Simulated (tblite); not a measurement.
PH₂F: geometry relaxation

PH₂F (phosphinous fluoride(8ci,9ci)), SMILES FP, computed with GFN2-xTB geometry optimisation, gas phase (tblite 0.8.0).

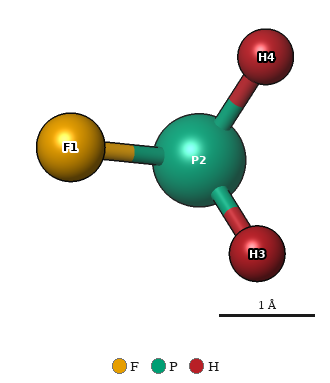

Figure 1. The input geometry (ball-and-stick view, seen on its broad side; atoms are numbered from 1 in the order of the input). Bond lengths as drawn: F–P 1.59 Å and H–P 1.41 to 1.42 Å.

## Input
```
{"job": {"kind": "relax", "xc": "GFN2-xTB", "basis": "xTB"}, "charge": 0, "multiplicity": 1}
F      1.361300    -0.167600     0.056400
P     -0.145600    -0.009700     0.524600
H     -0.720400    -0.944400    -0.355000
H     -0.485000     1.126400    -0.248900
```

The first line tells a small driver script what to run in tblite; the rest is the geometry in Å.

Launched with:
```bash
OMP_NUM_THREADS=1 python <driver script> task.json out
```

## Output
```
step      E/eV     max force
  0    -225.70091    1.831
  1    -225.74692    0.645
  2    -225.75871    0.338
  3    -225.76618    0.380
  4    -225.77181    0.264
  5    -225.77411    0.125
  6    -225.77440    0.023
  7    -225.77442    0.015
  8    -225.77443    0.012
  9    -225.77445    0.015
 10    -225.77446    0.013
 11    -225.77446    0.005
```

## Trajectory as extended XYZ (Å, eV, eV/Å), 12 frames, from step=0 to step=11
```
4
Properties=species:S:1:pos:R:3:forces:R:3 step=0 energy=-225.70091
F     1.3613   -0.1676    0.0564    0.9290  -0.0590  -0.6890
P    -0.1456   -0.0097    0.5246   -1.3720   0.2030   1.1950
H    -0.7204   -0.9444   -0.3550    0.2090   0.1520  -0.2850
H    -0.4850    1.1264   -0.2489    0.2340  -0.2960  -0.2220
4
Properties=species:S:1:pos:R:3:forces:R:3 step=1 energy=-225.74692
F     1.3746   -0.1684    0.0466   -0.0440   0.0390  -0.2680
P    -0.1652   -0.0068    0.5417   -0.3180   0.0430   0.5590
H    -0.7174   -0.9422   -0.3590    0.1820   0.1950  -0.1510
H    -0.4817    1.1222   -0.2521    0.1800  -0.2770  -0.1410
4
Properties=species:S:1:pos:R:3:forces:R:3 step=2 energy=-225.75871
F     1.3750   -0.1677    0.0401   -0.3200   0.0640  -0.0870
P    -0.1738   -0.0056    0.5549    0.0220  -0.0210   0.1920
H    -0.7134   -0.9380   -0.3625    0.1570   0.2110  -0.0400
H    -0.4777    1.1161   -0.2553    0.1400  -0.2540  -0.0640
4
Properties=species:S:1:pos:R:3:forces:R:3 step=3 energy=-225.76618
F     1.3693   -0.1660    0.0341   -0.3740   0.0630   0.0250
P    -0.1792   -0.0052    0.5670    0.1680  -0.0480  -0.0670
H    -0.7076   -0.9310   -0.3654    0.1130   0.1870   0.0410
H    -0.4723    1.1071   -0.2585    0.0930  -0.2020   0.0010
4
Properties=species:S:1:pos:R:3:forces:R:3 step=4 energy=-225.77181
F     1.3588   -0.1635    0.0292   -0.2510   0.0420   0.0710
P    -0.1819   -0.0056    0.5763    0.1650  -0.0450  -0.1820
H    -0.7007   -0.9217   -0.3671    0.0490   0.1160   0.0740
H    -0.4660    1.0956   -0.2612    0.0370  -0.1130   0.0370
4
Properties=species:S:1:pos:R:3:forces:R:3 step=5 energy=-225.77411
F     1.3504   -0.1617    0.0276   -0.0600   0.0150   0.0410
P    -0.1814   -0.0065    0.5783    0.0600  -0.0200  -0.1080
H    -0.6965   -0.9153   -0.3668   -0.0020   0.0400   0.0420
H    -0.4623    1.0882   -0.2620    0.0020  -0.0350   0.0250
4
Properties=species:S:1:pos:R:3:forces:R:3 step=6 energy=-225.77440
F     1.3488   -0.1613    0.0282    0.0110   0.0060   0.0090
P    -0.1803   -0.0069    0.5765    0.0050  -0.0060  -0.0220
H    -0.6963   -0.9141   -0.3660   -0.0130   0.0120   0.0090
H    -0.4620    1.0871   -0.2616   -0.0030  -0.0120   0.0050
4
Properties=species:S:1:pos:R:3:forces:R:3 step=7 energy=-225.77442
F     1.3491   -0.1613    0.0286    0.0130   0.0060   0.0030
P    -0.1800   -0.0070    0.5758    0.0000  -0.0030   0.0000
H    -0.6967   -0.9142   -0.3658   -0.0120   0.0080  -0.0010
H    -0.4622    1.0872   -0.2614   -0.0010  -0.0100  -0.0020
4
Properties=species:S:1:pos:R:3:forces:R:3 step=8 energy=-225.77443
F     1.3495   -0.1611    0.0288    0.0100   0.0050   0.0010
P    -0.1799   -0.0071    0.5755    0.0010  -0.0020   0.0080
H    -0.6970   -0.9140   -0.3657   -0.0100   0.0050  -0.0050
H    -0.4623    1.0870   -0.2614   -0.0010  -0.0080  -0.0040
4
Properties=species:S:1:pos:R:3:forces:R:3 step=9 energy=-225.77445
F     1.3501   -0.1608    0.0290    0.0020   0.0040   0.0000
P    -0.1797   -0.0073    0.5753    0.0050  -0.0010   0.0140
H    -0.6978   -0.9136   -0.3657   -0.0070   0.0000  -0.0080
H    -0.4624    1.0865   -0.2615    0.0000  -0.0030  -0.0060
4
Properties=species:S:1:pos:R:3:forces:R:3 step=10 energy=-225.77446
F     1.3506   -0.1604    0.0292   -0.0030   0.0020   0.0000
P    -0.1795   -0.0075    0.5755    0.0060   0.0000   0.0110
H    -0.6984   -0.9131   -0.3659   -0.0030  -0.0020  -0.0060
H    -0.4624    1.0858   -0.2617    0.0000   0.0000  -0.0050
4
Properties=species:S:1:pos:R:3:forces:R:3 step=11 energy=-225.77446
F     1.3507   -0.1602    0.0292   -0.0030   0.0010   0.0000
P    -0.1793   -0.0076    0.5758    0.0030   0.0000   0.0040
H    -0.6987   -0.9128   -0.3660   -0.0010  -0.0020  -0.0020
H    -0.4624    1.0854   -0.2618    0.0000   0.0010  -0.0020
```

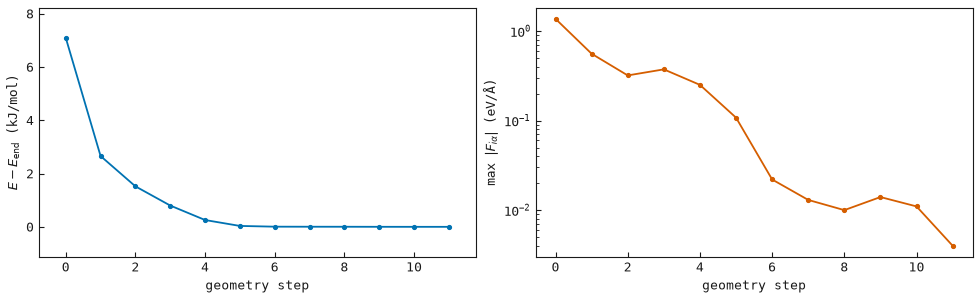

Figure 2. Progress of the relaxation, step by step (steps are counted from 0).

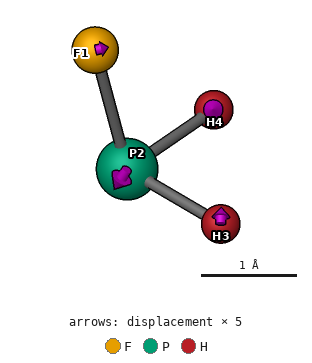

Figure 3. The starting structure with the displacements as pink arrows, magnified 5 times (ball-and-stick view, seen at a tilt). The two geometries are laid on each other by the best rigid fit. The atom that moves furthest after the best rigid fit is P2 (0.061 Å). Largest moves by element: P 0.061 Å, H 0.048 Å, F 0.031 Å. Distances before and after: F1–P2 1.586 → 1.632 Å, P2–H4 1.416 → 1.406 Å. Among the angles that change: F1–P2–H3 97.9° → 93.5°, H3–P2–H4 95.4° → 91.6°. Over 11 geometry steps the energy falls by 7.10 kJ/mol. Largest force component: 1.4 eV/Å at the start, 0.004 eV/Å at the end. (Atoms are counted from 1 in the order of the input.)

## Results in brief

```json
{"quantity": "outcome", "value": "converged"}
{"quantity": "total energy", "value": "−225.7745 eV"}
{"quantity": "hardware", "value": "1 CPU thread, shared host"}
{"quantity": "peak memory", "value": "0.17 GiB"}
```
